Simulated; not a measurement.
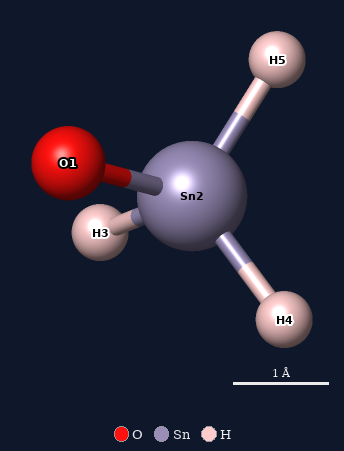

Figure 1. The starting structure (ball-and-stick view, seen at a tilt; atoms are numbered from 1 in the order of the input). Sticks mark near contacts. Bond lengths as drawn: H–Sn 1.70 Å and O–Sn 1.96 Å.

## Geometry relaxation, with input and output: SnH$_{3}$O

SnH$_{3}$O, multiplicity 2, computed with r2SCAN/def2-SVP, UKS, core potentials def2-SVP.

Figures and captions count atoms from 1; the log counts them from 0 in places.

## Input file
```yaml
crystal:
  periodic: [false, false, false]
  atoms:
    - {symbol: O, position_ang: [0.549600, 0.232700, -0.411000]}
    - {symbol: Sn, position_ang: [0.837100, -1.145700, 0.956400]}
    - {symbol: H, position_ang: [2.493700, -1.499800, 0.829900]}
    - {symbol: H, position_ang: [-0.166000, -2.460900, 0.544700]}
    - {symbol: H, position_ang: [0.410100, -0.448400, 2.452000]}
basis:
  gaussian:
    orbitals: def2-SVP
total_charge: 0
magnetization:
  spin_polarized: true
  initial_magnetization: 1
hamiltonian:
  xc: r2scan
relax: {}
```

Run on 1 thread of Arm Neoverse V2, 24 GiB of memory available, shared host.

Command:
```bash
dft run molecule.yaml --threads 1 --pin off --max-ram 3480MiB --events-out events.jsonl --progress --plain --runs-dir runs
```

## The program's output
```
The last accepted step is kept in runs//last_step.txt (removed where the run ends without a failure and the disk answers)
Functional definition: r2SCAN
  name "r2SCAN"
  parameter k0 = 0.174
  parameter k1 = 0.065
  parameter a1 = 4.9479
  exchange = r2scan_x(k0 = k0, k1 = k1, a1 = a1)
  correlation = r2scan_c
608 factors; their error is unknown
mean field evaluation 1: about -7914.5984 eV, gradient 4.3e1 eV
mean field evaluation 2: about -7745.7022 eV, gradient 1.2e2 eV
mean field evaluation 4: about -7923.0501 eV, gradient 9.3e0 eV
mean field evaluation 8: about -7923.7035 eV, gradient 1.6e-1 eV
mean field evaluation 16: about -7923.6969 eV, gradient 6.2e-4 eV
mean field evaluation 32: about -7923.7137 eV, gradient 1.5e-1 eV
mean field evaluation 64: about -7923.6969 eV, gradient 1.4e-2 eV
mean field -7923.71438036 eV, -291.1911325918 hartree, gradient 9.0e-6 eV, S^2 0.754852; 3 other end points of the search recorded, 0 dependent functions left out
the calculation of the forces begins
reference -7923.71439249 eV, -291.1911330375 hartree; 17, 16 occupied and 38, 39 virtual orbitals, 608 factors
relax step   1: F+E_penalty+E_count = -7923.71438036 eV  Δ(F+E_penalty+E_count) = +0.000e0 eV  max|allowed force component| = 8.509e-1 eV/Å  Δτ_max = 0.0000 Å  (216 SCF iters, accepted)
these checks for a lower state are left out or cut short: starts, cluster_reference, orbital_swaps, neighbouring_geometries, increment
608 factors; their error is unknown
mean field -7923.74839900 eV, -291.1923827538 hartree, gradient 6.5e-6 eV, S^2 0.755318; 0 other end points of the search recorded, 0 dependent functions left out
the calculation of the forces begins
reference -7923.74841117 eV, -291.1923832011 hartree; 17, 16 occupied and 38, 39 virtual orbitals, 608 factors
relax step   2: F+E_penalty+E_count = -7923.74839900 eV  Δ(F+E_penalty+E_count) = -3.402e-2 eV  max|allowed force component| = 1.999e-1 eV/Å  Δτ_max = 0.0835 Å  (64 SCF iters, accepted)
these checks for a lower state are left out or cut short: starts, cluster_reference, orbital_swaps, neighbouring_geometries, increment
608 factors; their error is unknown
mean field evaluation 96: about -7923.7530 eV, gradient 2.3e-4 eV
mean field -7923.75302355 eV, -291.1925527028 hartree, gradient 7.1e-6 eV, S^2 0.755215; 0 other end points of the search recorded, 0 dependent functions left out
the calculation of the forces begins
reference -7923.75303572 eV, -291.1925531500 hartree; 17, 16 occupied and 38, 39 virtual orbitals, 608 factors
relax step   3: F+E_penalty+E_count = -7923.75302355 eV  Δ(F+E_penalty+E_count) = -4.625e-3 eV  max|allowed force component| = 4.077e-2 eV/Å  Δτ_max = 0.0224 Å  (60 SCF iters, accepted)
these checks for a lower state are left out or cut short: starts, cluster_reference, orbital_swaps, neighbouring_geometries, increment
608 factors; their error is unknown
mean field -7923.75310647 eV, -291.1925557499 hartree, gradient 2.2e-8 eV, S^2 0.755214; 0 other end points of the search recorded, 0 dependent functions left out
the calculation of the forces begins
reference -7923.75311864 eV, -291.1925561973 hartree; 17, 16 occupied and 38, 39 virtual orbitals, 608 factors
relax step   4: F+E_penalty+E_count = -7923.75310647 eV  Δ(F+E_penalty+E_count) = -8.292e-5 eV  max|allowed force component| = 2.144e-3 eV/Å  Δτ_max = 0.0022 Å  (102 SCF iters, accepted)
608 factors; their error is unknown
mean field evaluation 128: about -7923.6845 eV, gradient 3.7e0 eV
mean field evaluation 160: about -7923.7142 eV, gradient 4.6e-1 eV
```

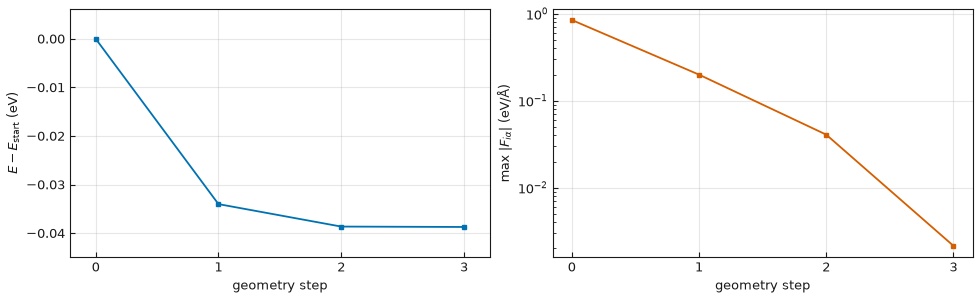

Figure 2. Progress of the relaxation, step by step (the first geometry is step 0 here and step 1 in the log).

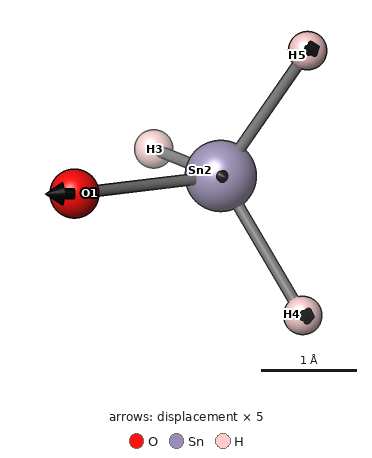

Figure 3. The starting structure with the displacements as black arrows, magnified 5 times (ball-and-stick view, seen at a tilt). The two geometries are laid on each other by the best rigid fit. O1 moves most after the best rigid fit: 0.064 Å. Largest moves by element: O 0.064 Å, H 0.033 Å, Sn 0.020 Å. Distances before and after: O1–Sn2 1.963 → 2.018 Å, Sn2–H3 1.699 → 1.710 Å. The energy falls by 0.039 eV in 3 geometry steps. The largest force component goes from 0.85 to 0.0021 eV/Å. (Atoms are counted from 1 in the order of the input.)

```
mean field -7923.75310647 eV, -291.1925557499 hartree, gradient 2.2e-8 eV, S^2 0.755214; 4 other end points of the search recorded, 0 dependent functions left out
the calculation of the forces begins
reference -7923.75311864 eV, -291.1925561973 hartree; 17, 16 occupied and 38, 39 virtual orbitals, 608 factors
Total energy: -7923.75311864 eV, -291.1925561973 hartree
Atom 0 at     0.569021     0.271829    -0.458152 Å, force    -0.000826     0.001991    -0.001903 eV/Å
Atom 1 at     0.818010    -1.143171     0.959548 Å, force     0.000497    -0.001165     0.001157 eV/Å
Atom 2 at     2.486525    -1.495903     0.827850 Å, force     0.002144    -0.000582    -0.000036 eV/Å
Atom 3 at    -0.163855    -2.488324     0.563313 Å, force    -0.001168    -0.000998    -0.000468 eV/Å
Atom 4 at     0.414800    -0.466531     2.479441 Å, force    -0.000647     0.000754     0.001251 eV/Å
Dipole moment:     0.057593    -0.347632     0.349375 e Å
```

## Trajectory as extended XYZ (Å, eV, eV/Å), 4 frames, from step=1 to step=4
```
5
Properties=species:S:1:pos:R:3:forces:R:3 step=1 energy=-7923.71438
O     0.5496    0.2327   -0.4110   -0.1024   0.8360  -0.8509
Sn    0.8371   -1.1457    0.9564   -0.0442  -0.6413   0.6895
H     2.4937   -1.4998    0.8299    0.1516  -0.0390  -0.0048
H    -0.1660   -2.4609    0.5447   -0.0216  -0.1453   0.0193
H     0.4101   -0.4484    2.4520    0.0167  -0.0104   0.1469
5
Properties=species:S:1:pos:R:3:forces:R:3 step=2 energy=-7923.74840
O     0.5718    0.2848   -0.4725   -0.0208   0.0265  -0.0220
Sn    0.8074   -1.1264    0.9450    0.0614  -0.1999   0.1926
H     2.4779   -1.5027    0.8375   -0.0413   0.0466  -0.0365
H    -0.1559   -2.5010    0.5720    0.0137   0.1106  -0.0226
H     0.4233   -0.4769    2.4900   -0.0130   0.0163  -0.1116
5
Properties=species:S:1:pos:R:3:forces:R:3 step=3 energy=-7923.75302
O     0.5690    0.2720   -0.4583   -0.0048   0.0237  -0.0236
Sn    0.8171   -1.1416    0.9582    0.0187  -0.0408   0.0374
H     2.4872   -1.4965    0.8283   -0.0203   0.0067  -0.0010
H    -0.1639   -2.4893    0.5634    0.0053   0.0126   0.0005
H     0.4150   -0.4666    2.4804    0.0011  -0.0022  -0.0133
5
Properties=species:S:1:pos:R:3:forces:R:3 step=4 energy=-7923.75311
O     0.5690    0.2718   -0.4582   -0.0008   0.0020  -0.0019
Sn    0.8180   -1.1432    0.9595    0.0005  -0.0012   0.0012
H     2.4865   -1.4959    0.8278    0.0021  -0.0006   0.0000
H    -0.1639   -2.4883    0.5633   -0.0012  -0.0010  -0.0005
H     0.4148   -0.4665    2.4794   -0.0006   0.0008   0.0013
```

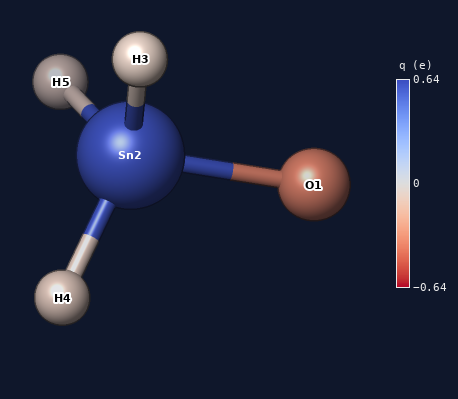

Figure 4. Mulliken charges, as the colour of each atom (ball-and-stick view, seen at a tilt; atoms are numbered from 1 in the order of the input). By element: O −0.37, Sn +0.61 and H −0.09 to −0.07 e.

## Results in brief

| quantity | value |
| --- | --- |
| outcome | converged |
| total energy | −291.192556 hartree |
| basis functions | 55 |
| largest force | 0.003 eV/Å |
| ⟨S²⟩ | 0.755 |
| SCF solution under orbital rotations | stable |
| dipole moment | 2.38 D |
| wall time | 65 s |
| peak memory | 0.16 GiB |
